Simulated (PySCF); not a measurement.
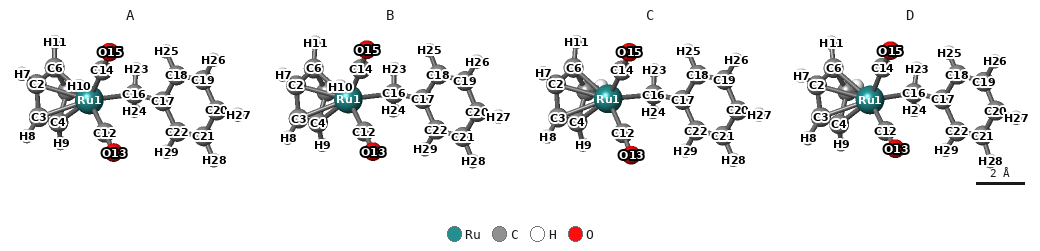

4 geometries from one relaxation of C$_{14}$H$_{12}$O$_{2}$Ru, in shuffled order. The picture is a ball-and-stick view, seen at a tilt.

The start comes from GFN2-xTB. Its atoms were then displaced at random by about 0.03 Å.

These are results of PBE0-D3(BJ)/def2-SVP geometry optimisation, gas phase (PySCF), not measurements. 

Q: Put them in the order of the run, from the start to the converged end.

A: D, A, B, C. They are steps 0, 2, 4, 18, at +2.267 eV, +0.305 eV, +0.060 eV relative to the last. After 18 geometry steps the energy has fallen by 2.267 eV. The atom that moves furthest after the best rigid fit is an O atom (0.33 Å). By element the largest moves are O 0.33 Å, H 0.21 Å, C 0.16 Å, Ru 0.10 Å. Some distances before and after: C–H 0.989 → 1.094 Å, C–C 1.526 → 1.422 Å, C–H 1.190 → 1.089 Å, C–C 1.304 → 1.394 Å. Bond angles that change, for instance: Ru–C–H 136.5° → 124.0°, Ru–C–H 136.0° → 123.8°, Ru–C–H 133.2° → 121.5°.

Time and hardware: the PBE0-D3(BJ)/def2-SVP geometry optimisation behind this (29 atoms in its input) needed 11 min of wall time on 2 threads of Intel Xeon 6975P-C, with a peak memory of 3.2 GiB. The host was shared with other jobs.
